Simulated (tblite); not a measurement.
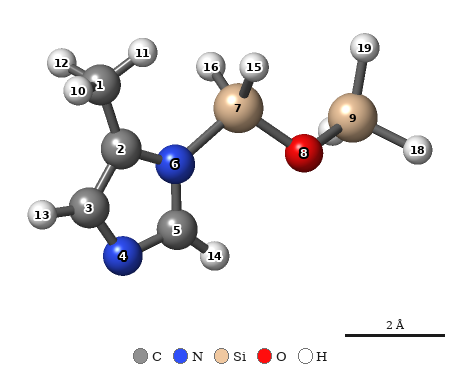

C$_{4}$H$_{10}$N$_{2}$OSi$_{2}$, before the relaxation. A ball-and-stick model, seen at a tilt.

Method: GFN2-xTB geometry optimisation, gas phase (tblite).

```xyz
19

C    -2.2995    1.4603   -0.3030
C    -1.8933    0.0882    0.0301
C    -2.7351   -0.9689    0.3067
N    -2.0057   -2.0696    0.5692
C    -0.6996   -1.7358    0.4959
N    -0.6499   -0.4221    0.1591
Si    0.9136    0.4681   -0.0672
O     2.1597   -0.4863    0.5853
Si    3.6927   -0.2504   -0.0921
H    -3.2023    1.7508    0.2986
H    -1.4514    2.1164   -0.1238
H    -2.5957    1.5444   -1.3682
H    -3.8497   -0.9268    0.3075
H     0.1496   -2.4149    0.6525
H     0.7557    1.7342    0.6668
H     1.0642    0.7661   -1.4776
H     3.9609   -1.1012   -1.2505
H     4.6583   -0.6999    0.9454
H     4.0178    1.1563   -0.3419
```

Q: Predict the outcome.

A: H18 moves most after the best rigid fit: 1.48 Å. By element the largest moves are H 1.48 Å, O 1.13 Å, Si 0.65 Å, N 0.62 Å, C 0.52 Å. Among the contacts that change: Si7–Si9 2.871 → 3.215 Å, Si7–O8 1.700 → 1.604 Å, O8–Si9 1.693 → 1.628 Å, N6–Si7 1.813 → 1.749 Å. Bond angles that change, for instance: Si7–O8–Si9 115.6° → 168.4°, O8–Si9–H19 113.8° → 104.2°, H15–Si7–H16 108.6° → 116.3°. Among other motions, torsion angles change about C1–C2 by about 40°. The energy falls by 21.7 kcal/mol in 164 geometry steps.

The structure at the end:

```xyz
19

C    -2.4399    1.3684   -0.2519
C    -1.8158    0.0630    0.0783
C    -2.3687   -1.1258    0.4486
N    -1.3898   -2.0579    0.6482
C    -0.2767   -1.4443    0.4053
N    -0.4495   -0.1352    0.0474
Si    0.7831    1.0387   -0.3533
O     2.2101    0.3220   -0.2006
Si    3.4791   -0.6722    0.0232
H    -3.5194    1.2898   -0.1506
H    -2.0785    2.1494    0.4165
H    -2.2023    1.6646   -1.2734
H    -3.4018   -1.3760    0.5870
H     0.6960   -1.8883    0.4674
H     0.7366    2.1235    0.6223
H     0.6265    1.4221   -1.7532
H     3.4144   -1.6795   -1.0326
H     3.3435   -1.2536    1.3566
H     4.6436    0.2002   -0.0924
```

The end point in the same view:

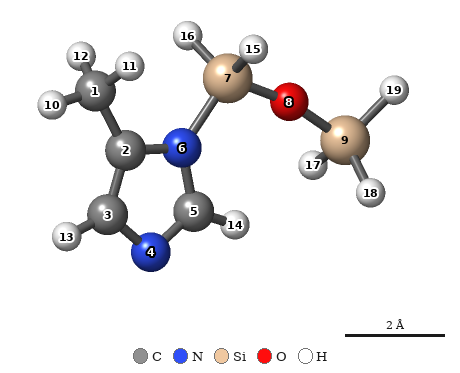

Cost: the GFN2-xTB geometry optimisation behind this (19 atoms in its input) took 1.6 s on one thread of Arm Neoverse V1, with a peak memory of 0.18 GiB. The host was shared, so the time is rough.
